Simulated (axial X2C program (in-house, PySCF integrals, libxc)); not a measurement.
## SrSe: relativistic diatomic calculation

- system: SrSe. The reference is closed-shell SrSe; the roots are vertical excitation energies. The distance is the PBE0 minimum at charge 0.
- method: EOM-EE-CCSD, two-component X2C with atomic mean-field Coulomb and Gaunt terms, Sr dyall-acv3z, Se dyall-acv3z (cores contracted) (axial X2C program (in-house, PySCF integrals, libxc))

**The input**
```
{"zs": [38, 34], "q": 0, "bas": ["dyall-acv3z", "dyall-acv3z"], "r0": 2.64, "eom": "ee", "thr": -2.0, "nmax": 88}
```

The line is the task of a batch: nuclear charges, charge, bases, a first guess of the distance and further settings. This report covers the levels named above. The log is that of the reference distance 2.557 Å.

Hardware: 1 thread of Arm Neoverse V1, 24 GiB of memory available, shared host.

Launched within a batch (the task file carries these settings):
```bash
python <driver script> task.json out
```

**Output**
```
two-component X2C + atomic mean field  HF
basis functions 267  fitting functions 1413  grid points 5803
iter        total energy     max residual
   1      -5603.520351692     3.41e-01
   2      -5603.552311225     9.83e-03
   3      -5603.553378715     2.14e-02
   4      -5603.553913133     2.52e-03
   5      -5603.553954243     7.50e-04
   6      -5603.553968360     7.94e-04
   7      -5603.553970530     1.96e-04
   8      -5603.553971051     8.98e-05
   9      -5603.553971132     4.78e-05
  10      -5603.553971151     1.10e-05
  11      -5603.553971155     8.53e-06
  12      -5603.553971157     5.96e-06
  13      -5603.553971157     9.23e-07
converged
one-electron -8312.09236743  Coulomb 2634.39343454  exact exchange -191.01060510  xc functional 0.00000000  nuclear repulsion 267.38246246  atomic mean-field constant -2.22689562
correlated 16  virtual 342  natural virtual 88  E(MP2) -0.402200830  MP2 remainder -0.085707193
iter   CCSD correlation   residual
   1     -0.324350749   1.64e-01
   2     -0.330168895   1.06e-01
   3     -0.333564332   3.57e-02
   4     -0.333909042   2.12e-02
   5     -0.333870050   1.23e-02
   6     -0.333927427   6.31e-03
   7     -0.333972448   2.96e-03
   8     -0.333971609   1.20e-03
   9     -0.333984109   6.28e-04
  10     -0.333978590   4.06e-04
  11     -0.333981652   2.76e-04
  12     -0.333981113   1.94e-04
  13     -0.333980236   1.04e-04
  14     -0.333980291   6.26e-05
  15     -0.333980181   3.51e-05
  16     -0.333979968   1.78e-05
  17     -0.333980001   8.05e-06
  18     -0.333980034   3.71e-06
  19     -0.333980012   1.86e-06
  20     -0.333980022   1.11e-06
(T) -0.012563071238077627  T1 0.0466  D1 0.1243  max T2 0.040
EOM-EE-CCSD roots
2*Omega      energy/Eh   energy/eV  one-particle weight
    0       0.04480564      1.2192      0.936
    0       0.04966602      1.3515      0.921
    0       0.05499722      1.4966      0.928
    0       0.07526836      2.0482      0.888
    0       0.10854734      2.9537      0.913  not converged
    2       0.04353607      1.1847      0.923
    2       0.04598179      1.2512      0.931
    2       0.05603911      1.5249      0.922
    2       0.10822095      2.9448      0.913
    4       0.04257078      1.1584      0.922
    4       0.10888335      2.9629      0.911
    4       0.11191025      3.0452      0.916
    6       0.10950100      2.9797      0.912
```

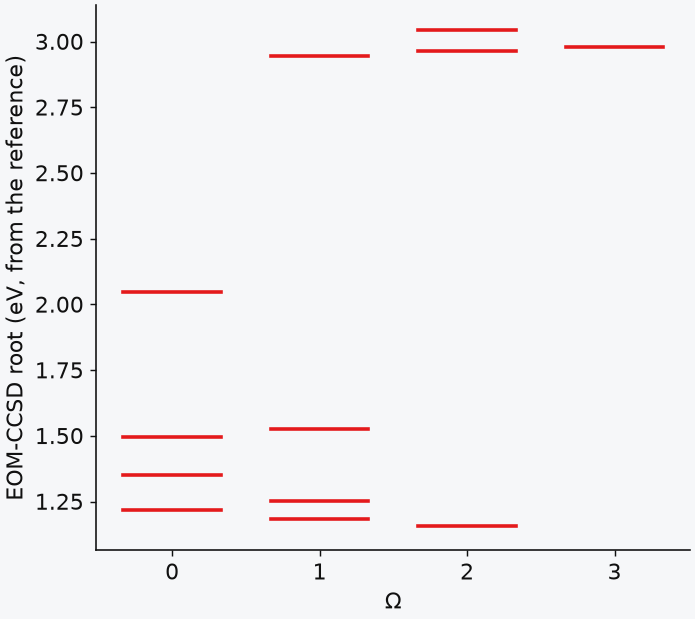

Figure 1. EOM-CCSD roots by Ω at 2.56 Å. The lowest has Ω = 2 and lies at 1.158 eV, with one-particle weight 0.92.

**Results in brief**

- outcome: converged
- HF energy of the reference SrSe: −5603.55397 hartree
- MP2 energy of the reference SrSe: −5603.95617 hartree
- CCSD energy of the reference SrSe (with the MP2 share of the virtual spinors left out of the coupled-cluster step): −5603.97366 hartree
- CCSD(T) energy of the reference SrSe: −5603.98622 hartree
- T1 diagnostic (spinor form; for a closed shell √2 times the usual value): 0.047
- wall time: 83 s
- peak memory: 1.1 GiB

**Remarks**

To bear in mind: some roots did not converge.
